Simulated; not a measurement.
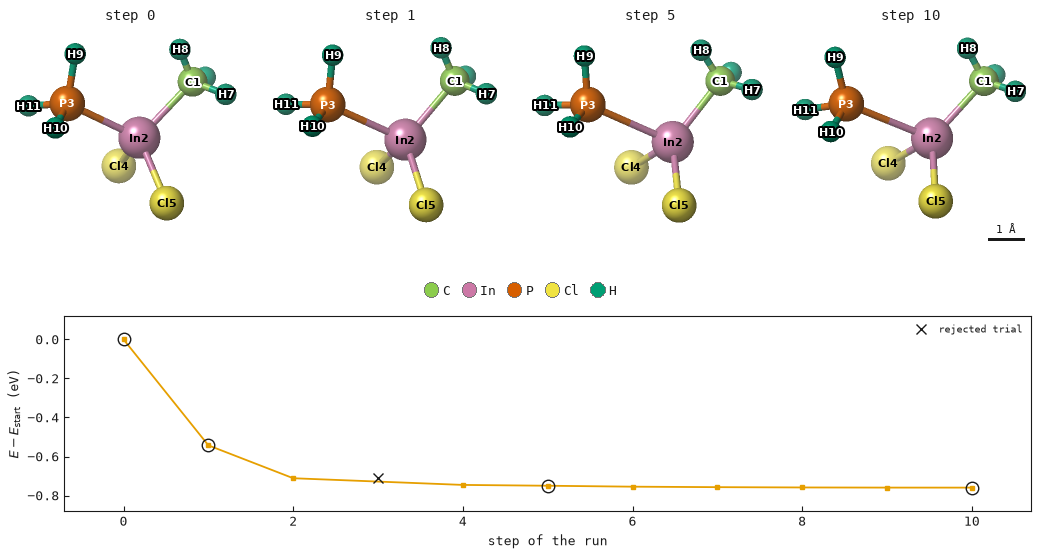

Frames of a relaxation of CH$_{6}$Cl$_{2}$InP (coarse preliminary run), marked on the history of the run. Style: ball-and-stick. Shown at a tilt.

The start comes from a force field.

Computed with RKS PBE-D4/def2-SVP.

Input file:
```yaml
crystal:
  periodic: [false, false, false]
  atoms:
    - {symbol: C, position_ang: [-1.732600, 0.201700, 0.744500]}
    - {symbol: In, position_ang: [-0.232300, 0.231500, -0.813800]}
    - {symbol: P, position_ang: [1.884700, -0.508900, 0.174300]}
    - {symbol: Cl, position_ang: [-0.780500, -1.252900, -2.559300]}
    - {symbol: Cl, position_ang: [0.029800, 2.423300, -1.716400]}
    - {symbol: H, position_ang: [-2.596600, -0.431200, 0.440700]}
    - {symbol: H, position_ang: [-2.160700, 1.275400, 0.843100]}
    - {symbol: H, position_ang: [-1.303500, -0.063400, 1.690900]}
    - {symbol: H, position_ang: [1.727400, -0.764400, 1.598000]}
    - {symbol: H, position_ang: [2.881700, 0.507900, 0.063700]}
    - {symbol: H, position_ang: [2.348000, -1.675900, -0.445200]}
basis:
  gaussian: {orbitals: def2-SVP}
hamiltonian: {xc: pbe, dispersion: d4}
relax: {f_tol: 0.03, max_steps: 200}
```

Launched with:
```bash
dft run in.yaml --threads 4 --pin off --events-out ev --progress --plain --max-ram 11315MiB
```

**What happens along the run?**

After 9 accepted moves (10 points after the start) the energy has fallen by 0.760 eV. The largest force component goes from 2.2 to 0.01 eV/Å. The line search rejected the trial step at point 3 of the run, counted from 0. The atom that moves furthest after the best rigid fit is H9 (0.60 Å). Largest moves by element: H 0.60 Å, In 0.38 Å, Cl 0.36 Å, C 0.33 Å, P 0.04 Å. Near-neighbour distances that change, for instance: In2–P3 2.451 → 2.844 Å, C1–H7 1.160 → 1.106 Å, In2–Cl4 2.356 → 2.395 Å, C1–H8 1.072 → 1.107 Å. Among the angles between lasting bonds that change: In2–P3–H9 110.7° → 130.2°, P3–In2–Cl5 109.6° → 90.3°, P3–In2–Cl4 108.0° → 90.1°. Cost: 21 s on 4 threads of Arm Neoverse V1, with other jobs on the host. From step 0 to 1: In2 moves most (0.19 Å), energy −0.543 eV. From step 1 to 5: H9 moves most (0.25 Å), energy −0.207 eV. From step 5 to 10: H9 moves most (0.28 Å), energy −0.010 eV.

| step | E − E(0), eV | largest force component, eV/Å | note |
| --- | --- | --- | --- |
| 0 | 0.0000 | 2.2035 |  |
| 1 | -0.5429 | 0.6892 |  |
| 2 | -0.7114 | 0.4742 |  |
| 3 | -0.7089 | 0.3809 | rejected |
| 4 | -0.7457 | 0.0486 |  |
| 5 | -0.7499 | 0.0512 |  |
| 6 | -0.7547 | 0.1460 |  |
| 7 | -0.7572 | 0.1467 |  |
| 8 | -0.7587 | 0.1117 |  |
| 9 | -0.7594 | 0.0342 |  |
| 10 | -0.7595 | 0.0105 |  |
